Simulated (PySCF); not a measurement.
C2H14NPSi4

The calculation's input:

```
{"job": {"kind": "nmr", "xc": "PBE0", "basis": "pcSseg-1"}, "charge": 0, "multiplicity": 1}
C      2.801708    -0.365016    -0.054099
Si     1.310664    -0.470099    -1.243513
Si     0.344151     1.674958    -1.527495
Si    -1.389851     1.125692    -0.008731
C     -1.074633     1.912496     1.701472
Si    -0.644564    -1.161197    -0.007949
N     -0.548738    -1.871972     1.570553
P     -1.885210    -2.693673    -1.110152
H      3.156243    -1.346691     0.245812
H      3.638518     0.160537    -0.503155
H      2.527660     0.172284     0.849616
H      1.826435    -1.203106    -2.417074
H      1.182322     2.834850    -1.190568
H     -0.101873     1.988574    -2.892636
H     -2.786627     1.481593    -0.334991
H     -0.048306     1.738931     2.012913
H     -1.233668     2.986394     1.686740
H     -1.722290     1.494462     2.466328
H      0.050252    -1.468379     2.271409
H     -0.616376    -2.870758     1.692455
H     -3.081018    -2.046069    -0.885587
H     -1.715209    -2.054424    -2.322196
```

Run with:

```sh
OMP_NUM_THREADS=1 python probes_run.py task.json out
```

Geometry: GFN2-xTB.

Level of theory: PBE0/pcSseg-1, SCF density, gas phase, non-relativistic in PySCF 2.14.0.

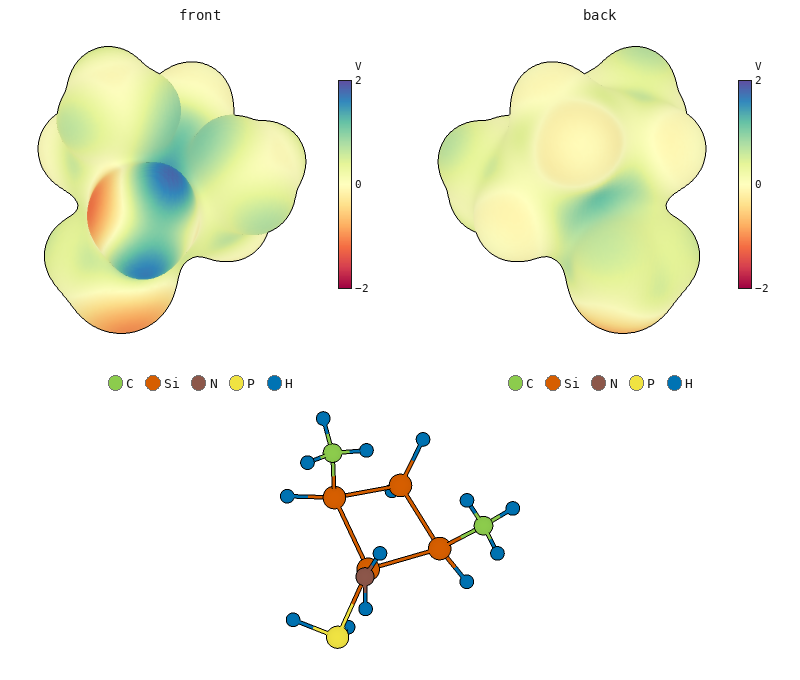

Figure 1. The molecular electrostatic potential painted on the density surface at 0.002 e/bohr³, seen from the front and from behind; red is negative and blue positive. The bare structure is drawn below in the same view.

Q: Which sites attract a positive test charge, and which a negative one?

A: A positive charge is drawn to the negative regions and a negative charge to the positive ones. The most negative region (about −1.0 V) lies over N7, the most positive (about +1.7 V) over H19. N7 is a likely acceptor of a hydrogen bond.

Q: How polar is the molecule by this calculation?

A: Its dipole moment is 1.83 D.

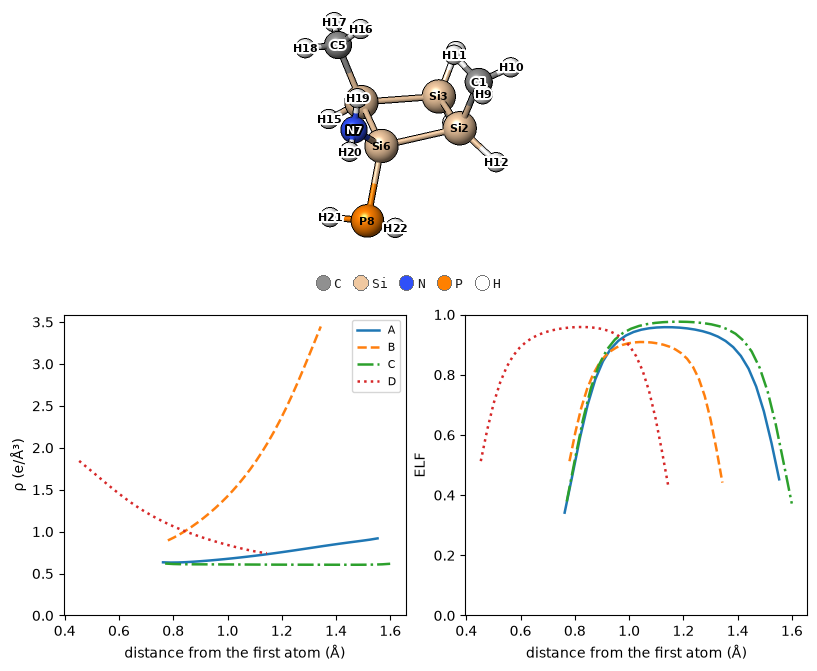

Figure 2. Total electron density and electron localisation function along straight lines between neighbouring atoms. The curves leave out the atomic cores. The structure is drawn too.

Q: Which curve belongs to which contact (C–Si, Si–N, Si–P and Si–Si)? The first atom named is at distance zero.

A: Curve A: Si–P (2.26 Å): the density is about 0.72 e/Å³ at the midpoint, with its minimum of 0.63 e/Å³ about 0.8 Å from Si; the ELF peaks at about 0.95 between the atoms, as expected for a covalent bond. Curve B: Si–N (1.73 Å): ρ is about 1.1 e/Å³ halfway; the ELF peaks at about 0.90 between the atoms, as expected for a shared but strongly polarised pair. Curve C: Si–Si (2.37 Å): the density is about 0.61 e/Å³ at the midpoint; the ELF peaks at about 1 between the atoms (a covalent bond). Curve D: C–Si (1.91 Å): ρ is about 0.88 e/Å³ halfway; the ELF peaks at about 0.95 between the atoms, as expected for localised, covalent bonding.

Timing: the PBE0/pcSseg-1 NMR shielding run behind this (22 atoms in its input) took 99 s on one thread of Arm Neoverse V1, with a peak memory of 1.2 GiB. The host was shared with other jobs.
